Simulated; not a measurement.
# States layer by layer in 12 layers of GaP(110)

The density of states of 12 layers of GaP(110), projected onto the atoms of each layer (PBEsol, 8 × 6 k-points in the plane). Symbols along the top name the layers, the dashed line is the valence edge. The brightest or darkest 1 % of values share one colour.

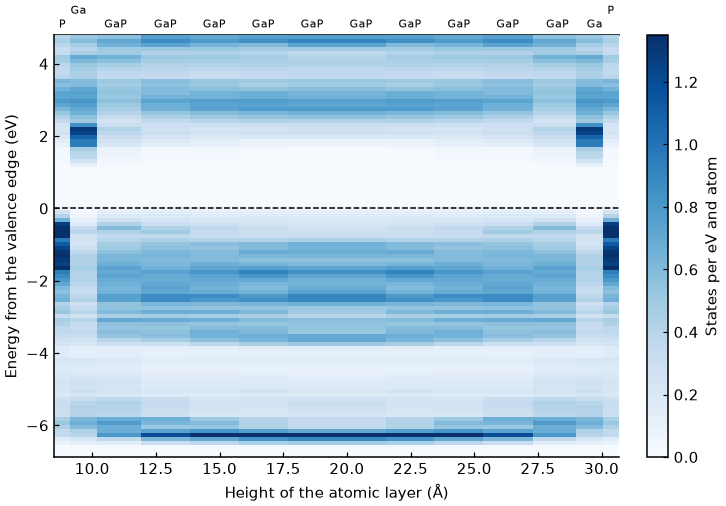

On this mesh of k-points the gap is 1.00 eV, and no layer has states in it. In the top 1 eV of the valence band the P layers at 8.8 and 30.4 Å have the most states per atom (1.12 per eV), in the lowest 1 eV of the conduction band the Ga layers at 9.5 and 29.7 Å (0.46). Only some of the empty bands were computed, so the map stops below the last of them and may lack states near its top.

Run time: 2.3 min on 4 threads of Arm Neoverse V1, shared host (SCF and DOS, PBEsol, GaP, 24 atoms, k-mesh 8×6×1, cutoff 420 eV).
